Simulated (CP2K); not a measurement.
# GFN1-xTB run of C2H7BO (SMILES CCBO)

Aim: the energy change on altering one bond length of C2H7BO at GFN1-xTB, from 2 runs. 

The calculation is run with CP2K 2026.2.

3 further runs of the same task are left out: 1 that didn't finish, 2 set aside as unsound or not needed.

## (1) Starting point

C2H7BO: 11 atoms, total charge 0, spin state singlet. SMILES: `CCBO`. The shape is that of a PBE0-D4/def2-TZVP optimisation. This is one conformer, not always the lowest.

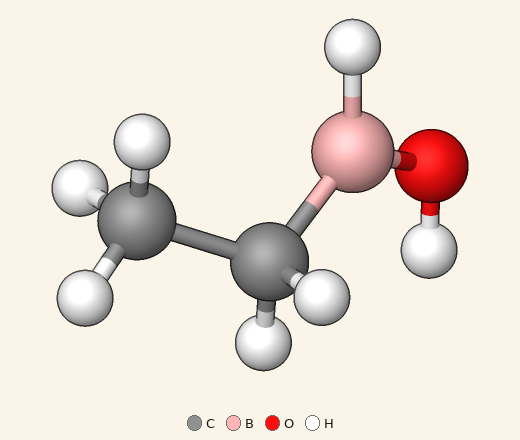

The structure, seen from a chosen angle (carbon grey, boron pink, oxygen red, hydrogen white).

## (2) The energy at GFN1-xTB

molecule.xyz reads:

```xyz
11

C     -0.556200     1.314000     0.194100
C     -0.148100    -0.126400     0.498700
B      0.844200    -0.749700    -0.545000
O      0.775200    -2.034600    -0.968200
H     -1.123600     1.378600    -0.737900
H     -1.178100     1.737200     0.986300
H      0.322300     1.954000     0.082400
H     -1.037300    -0.754700     0.640300
H      0.380300    -0.147700     1.464300
H      1.748300    -0.108300    -1.010000
H      0.038500    -2.519500    -0.584400
```

qs.inp reads:

```
&GLOBAL
   PROJECT_NAME qs
   RUN_TYPE ENERGY
   PRINT_LEVEL MEDIUM
&END GLOBAL

&FORCE_EVAL
   METHOD QS
   &DFT
      # Quickstep
      &QS
         METHOD XTB
         EPS_DEFAULT 1.0E-10
         &XTB
            GFN_TYPE 1
            CHECK_ATOMIC_CHARGES F
         &END XTB
      &END QS
      # no periodic images
      &POISSON
         PERIODIC NONE
         POISSON_SOLVER ANALYTIC
      &END POISSON
      # self-consistent field
      &SCF
         SCF_GUESS ATOMIC
         EPS_SCF 1.0E-06
         MAX_SCF 150
         ADDED_MOS 8
         &DIAGONALIZATION
            ALGORITHM STANDARD
         &END DIAGONALIZATION
         &MIXING
            METHOD DIRECT_P_MIXING
            ALPHA 0.4
         &END MIXING
         &SMEAR ON
            METHOD FERMI_DIRAC
            ELECTRONIC_TEMPERATURE [K] 300
         &END SMEAR
      &END SCF
      # extra output
      &PRINT
         &MOMENTS
            PERIODIC F
            REFERENCE COM
            MAX_MOMENT 1
         &END MOMENTS
         &MO ON
            ENERGIES T
            OCCUPATION_NUMBERS T
            NDIGITS 6
            &EACH
               QS_SCF 0
            &END EACH
            ADD_LAST NUMERIC
         &END MO
         &HIRSHFELD OFF
         &END HIRSHFELD
      &END PRINT
   &END DFT
   # atoms, cell and kinds
   &SUBSYS
      # box in angstrom
      &CELL
         ABC 10.9 12.5 10.5
         PERIODIC NONE
      &END CELL
      &TOPOLOGY
         COORD_FILE_NAME molecule.xyz
         COORD_FILE_FORMAT XYZ
         &CENTER_COORDINATES
         &END CENTER_COORDINATES
      &END TOPOLOGY
   &END SUBSYS
&END FORCE_EVAL
```

Started as:

```console
$ OMP_NUM_THREADS=1 cp2k.psmp -i qs.inp -o qs.out
```

The program printed:

```text
CP2K| version string:                                       CP2K version 2026.2
[...]
 GLOBAL| Method name                                                        CP2K
[...]
 GLOBAL| Run type                                                         ENERGY
[...]
                             - Atoms:                                         11
[...]
                             - Spherical basis functions:                     30
[...]
 Number of electrons:                                                         24
[...]
     1 P_Mix/Diag. 0.40E+00    0.0     0.55225409       -14.0713559257 -1.41E+01
[...]
    12 DIIS/Diag.  0.15E-06    0.0     0.00000019       -14.1479847487 -1.56E-12
  *** SCF run converged in    12 steps ***
[...]
  Fermi energy:                                                -0.25076056715122
[...]
 TB_DIPOLE| Moment [Debye]         -1.15299508      -0.11324225       0.93005977
 TB_DIPOLE| Derivative [a.u.]       0.00000000       0.00000000       0.00000000
[...]
 ENERGY| Total FORCE_EVAL ( QS ) energy [hartree]            -14.147984748699431
[...]
```

Wall time 1.7 s (1 thread of Intel Xeon at 2.50GHz (Skylake/Cascade Lake), shared host); peak memory 0.2 GiB.

## (3) The distorted shape, same level

molecule.xyz reads:

```xyz
11

C     -0.819735     1.122011     0.227608
C     -0.411635    -0.318389     0.532208
B      0.580665    -0.941689    -0.511492
O      0.511665    -2.226589    -0.934692
H     -1.387135     1.186611    -0.704392
H     -1.441635     1.545211     1.019808
H      0.322300     1.954000     0.082400
H     -1.300835    -0.946689     0.673808
H      0.116765    -0.339689     1.497808
H      1.484765    -0.300289    -0.976492
H     -0.225035    -2.711489    -0.550892
```

qs.inp: that of step 2 with these lines changed.

```diff
@@ -1,11 +1,7 @@
-&GLOBAL
-   PROJECT_NAME qs
-   RUN_TYPE ENERGY
-   PRINT_LEVEL MEDIUM
-&END GLOBAL
-
 &FORCE_EVAL
-   METHOD QS
+   METHOD Quickstep
    &DFT
-      # Quickstep
+      CHARGE 0
+      MULTIPLICITY 1
+      ! Quickstep
       &QS
@@ -18,3 +14,3 @@
       &END QS
-      # no periodic images
+      ! cluster boundary conditions
       &POISSON
@@ -23,3 +19,2 @@
       &END POISSON
-      # self-consistent field
       &SCF
@@ -41,3 +36,3 @@
       &END SCF
-      # extra output
+      ! extra output
       &PRINT
@@ -61,7 +56,6 @@
    &END DFT
-   # atoms, cell and kinds
    &SUBSYS
-      # box in angstrom
+      ! vacuum box
       &CELL
-         ABC 10.9 12.5 10.5
+         ABC [angstrom] 10.9 12.7 10.5
          PERIODIC NONE
@@ -76 +70,7 @@
 &END FORCE_EVAL
+
+&GLOBAL
+   PROJECT_NAME qs
+   RUN_TYPE ENERGY
+   PRINT_LEVEL MEDIUM
+&END GLOBAL
```

Started as:

```console
$ OMP_NUM_THREADS=1 cp2k.psmp -i qs.inp > qs.out 2>&1
```

The program printed:

```text
CP2K| version string:                                       CP2K version 2026.2
[...]
 GLOBAL| Method name                                                        CP2K
[...]
 GLOBAL| Run type                                                         ENERGY
[...]
                             - Atoms:                                         11
[...]
                             - Spherical basis functions:                     30
[...]
 Number of electrons:                                                         24
[...]
     1 P_Mix/Diag. 0.40E+00    0.0     0.55275554       -14.0346256872 -1.40E+01
[...]
    12 DIIS/Diag.  0.13E-06    0.0     0.00000019       -14.1115009563 -1.49E-12
  *** SCF run converged in    12 steps ***
[...]
  Fermi energy:                                                -0.25146237780225
[...]
 TB_DIPOLE| Moment [Debye]         -1.27160648      -0.30103449       0.95259253
 TB_DIPOLE| Derivative [a.u.]       0.00000000       0.00000000       0.00000000
[...]
 ENERGY| Total FORCE_EVAL ( QS ) energy [hartree]            -14.111500956289902
[...]
```

Run time: 1.5 s. Hardware: 1 thread of Intel Xeon at 2.50GHz (Skylake/Cascade Lake), shared host; peak memory 0.2 GiB.

## (4) Summary of results

At GFN1-xTB:

| quantity | value |
| --- | --- |
| first shape: total energy | -14.14798 Eh |
| first shape: dipole moment (from atomic charges alone) | 1.49 D |
| first shape: HOMO energy | -11.87 eV |
| first shape: LUMO energy | -5.93 eV |
| first shape: HOMO–LUMO gap | 5.94 eV |
| first shape: dispersion energy | -7.10 kJ/mol |
| distorted shape: total energy | -14.11150 Eh |
| distorted shape: dipole moment (from atomic charges alone) | 1.62 D |
| distorted shape: HOMO energy | -11.90 eV |
| distorted shape: LUMO energy | -5.95 eV |
| distorted shape: HOMO–LUMO gap | 5.96 eV |
| distorted shape: dispersion energy | -7.41 kJ/mol |
| energy change with the C1–H7 bond stretched from 1.093 to 1.420 Å | 0.993 eV |

With the C1–H7 bond stretched from 1.093 to 1.420 Å the energy rises by 0.99 eV (22.9 kcal/mol). The first shape isn't relaxed at this level, so the change isn't measured from a minimum. The dipole (first shape) comes from point charges on the atoms alone, without atomic dipoles, so it is partial. The dipole (distorted shape) comes from point charges on the atoms alone, without atomic dipoles, so it is partial.
